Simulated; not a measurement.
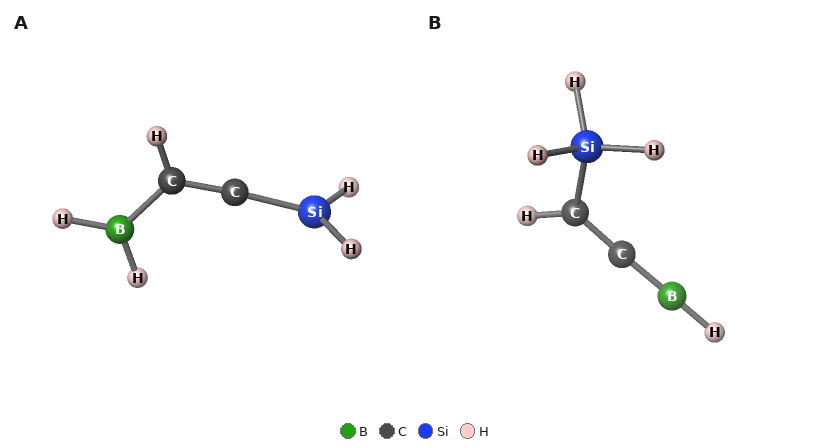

2 stationary structures of one formula. Geometries: PBE0-D4/def2-TZVP. Electronic energies: PBE0-D4/def2-TZVP, without zero-point energy. No frequency run is at hand to confirm each as a minimum. Each is one conformer, not always the lowest.

### Which is lowest in energy, and by how much?

B is lowest; A lies 15.9 kJ/mol above it.

Give E(B) − E(A) in kJ/mol at these levels too: RHF-CCSD(T) (frozen core)/def2-TZVPP; ωB97M-V/def2-TZVPP; r2SCAN-D4/def2-TZVPP; B3LYP-D4/def2-TZVPP; PBE0-D4/def2-TZVP; PBE-D4/def2-TZVPP; PBE0-D4/def2-TZVPP.

| level | E(B) − E(A) (kJ/mol) |
| --- | --- |
| RHF-CCSD(T) (frozen core)/def2-TZVPP | −14.5 |
| ωB97M-V/def2-TZVPP | −20.0 |
| r2SCAN-D4/def2-TZVPP | −15.4 |
| B3LYP-D4/def2-TZVPP | −18.6 |
| PBE0-D4/def2-TZVP | −15.9 |
| PBE-D4/def2-TZVPP | −12.8 |
| PBE0-D4/def2-TZVPP | −15.8 |

Cost: 14 timed runs behind this (inputs of 9 atoms) needed 4.4 to 92 s of wall time each (median 8 s), on 2 threads of Intel Xeon at 2.5 GHz. The hosts were shared with other jobs. The program was a development build.
